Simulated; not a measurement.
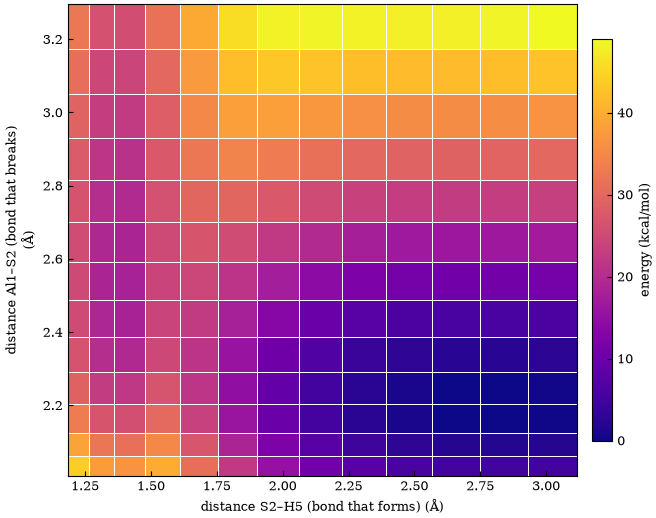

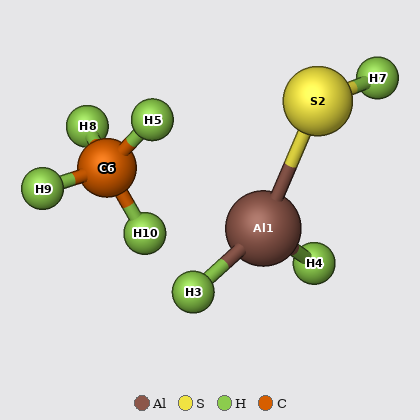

Energy landscape of the reacting system CH₇AlS (fragments AlH₃S + CH₄ where the first distance is long, CH₅Al + H₂S where the second is long). Coordinates scanned: (1) distance S2–H5 (bond that forms); (2) distance Al1–S2 (bond that breaks). Relaxed at each point: all other coordinates. The grid has 13 × 13 points. Points are written as (first, second). Energies: kcal/mol, counted from the lowest grid point. Energies and slopes of some neighbouring points disagree (a jump in structure or state, or too coarse a mesh). The reference is spin-restricted, so regions where a bond is pulled apart into radicals lie too high. These are results of RKS SPW92 (LDA)/def2-SVP, not measurements.

The picture shows one coloured cell a grid point. The second picture is the structure at the lowest point.

> Where are the lowest and the highest points?

The lowest grid point is at (2.838 Å, 2.162 Å). Some other grid points that lie below all their computed neighbours, which need not make them true minima: (1.416 Å, 2.539 Å) (18.0 kcal/mol higher). The highest grid point, (3.024 Å, 3.234 Å), lies 48.9 kcal/mol above the lowest.

The values on the grid:

```
second ↓, first →  1.224  1.305  1.416  1.542  1.680  1.827  1.981  2.142  2.308  2.480  2.657  2.838  3.024
            3.234   32.4   26.2   25.7   31.5   39.5   45.5   48.1   48.3   48.0   47.8   47.9   48.3   48.9
            3.110   30.8   24.6   24.1   29.9   37.4   42.1   43.3   42.8   42.1   41.7   41.8   42.1   42.7
            2.989   29.2   23.0   22.5   28.4   35.0   38.2   38.2   37.0   36.0   35.5   35.4   35.7   36.3
            2.872   27.7   21.5   21.0   27.5   32.4   34.0   32.9   31.2   29.8   29.2   29.0   29.3   29.8
            2.757   26.4   20.2   19.6   26.1   29.7   29.7   27.5   25.2   23.6   22.8   22.6   22.8   23.3
            2.646   25.4   19.1   18.5   24.9   26.9   25.3   22.2   19.5   17.7   16.7   16.4   16.5   17.0
            2.539   24.9   18.6   18.0   24.0   24.4   21.3   17.4   14.3   12.2   11.1   10.7   10.8   11.3
            2.436   25.1   18.9   18.2   23.9   22.4   18.0   13.4    9.9    7.6    6.3    5.8    5.9    6.3
            2.338   26.4   20.1   19.4   24.7   21.3   15.7   10.5    6.6    4.1    2.7    2.2    2.2    2.5
            2.246   29.0   22.7   21.9   26.6   21.6   14.9    9.2    5.0    2.3    0.8    0.2    0.1    0.4
            2.162   33.1   26.8   25.8   30.0   23.4   15.9    9.7    5.3    2.4    0.8    0.1    0.0    0.3
            2.088   38.6   32.2   31.2   34.9   26.9   18.7   12.1    7.5    4.5    2.8    2.1    1.9    2.1
            2.034   44.1   37.7   36.6   39.9   31.0   22.2   15.4   10.6    7.6    5.8    5.0    4.8    5.0
```

The input of one point:

```yaml
crystal:
  periodic: [false, false, false]
  atoms:
    - { symbol: Al, position_ang: [-0.844787, 0.301117, -0.885956] }
    - { symbol: S, position_ang: [0.595946, 1.541394, -1.915637] }
    - { symbol: H, position_ang: [-1.072221, -1.15967, -1.480501] }
    - { symbol: H, position_ang: [-1.846309, 0.990711, 0.150377] }
    - { symbol: H, position_ang: [0.994045, -0.173544, 0.310289] }
    - { symbol: C, position_ang: [0.554627, -0.869053, 1.045827] }
    - { symbol: H, position_ang: [0.351272, 2.65496, -1.164505] }
    - { symbol: H, position_ang: [1.01247, -0.610748, 2.021952] }
    - { symbol: H, position_ang: [0.802458, -1.905758, 0.749084] }
    - { symbol: H, position_ang: [-0.547496, -0.769504, 1.169073] }
basis:
  gaussian: { orbitals: def2-SVP }
hamiltonian:
  xc: lda
output:
  forces: true
relax:
  f_tol: 0.02
  max_steps: 50
  escape_saddle: false
  constraints: [{ distance: [1, 4] }, { distance: [0, 1] }]
scf:
  lower_state_search: "off"
```

Each point was launched as `dft run input.yaml --threads 1 --pin off --max-ram 2560MiB --backend cpu --events-out ev --progress --plain --runs-dir out`. The whole map (169 points run) took 20 min on 1 thread of Arm Neoverse V2 (shared host).
